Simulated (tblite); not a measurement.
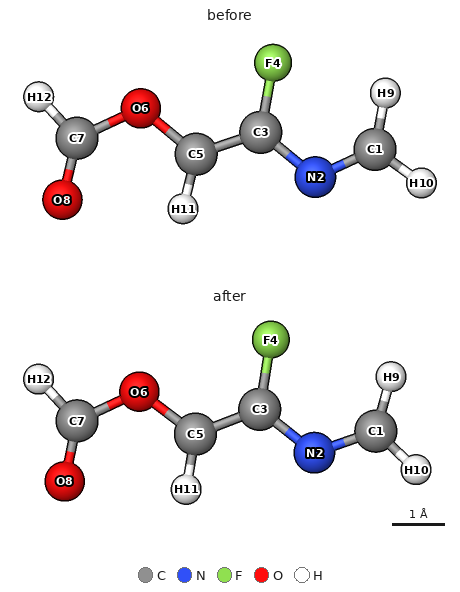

The structure of C4H4FNO2 before (top) and after (bottom) a relaxation, at one scale.

A ball-and-stick model, seen face on.

Computed with GFN2-xTB geometry optimisation, gas phase in tblite. 

What changed between the two?

Answer. The atom that moves furthest after the best rigid fit is H10 (0.15 Å). Largest moves by element: H 0.15 Å, N 0.11 Å, F 0.09 Å, C 0.08 Å, O 0.05 Å. Among the contacts that change: C1–H10 1.111 → 1.079 Å, O6–C7 1.369 → 1.336 Å, C5–O6 1.394 → 1.366 Å, C7–O8 1.219 → 1.192 Å. Bond angles that change, for instance: C1–N2–C3 116.2° → 122.7°, H9–C1–H10 115.3° → 117.9°, C5–O6–C7 115.8° → 118.2°. Over 37 geometry steps the energy falls by 0.160 eV.

Time and hardware: the GFN2-xTB geometry optimisation behind this (12 atoms in its input) needed 0.15 s on one thread of Arm Neoverse V2, with a peak memory of 0.18 GiB. The host was shared, so the time is rough.
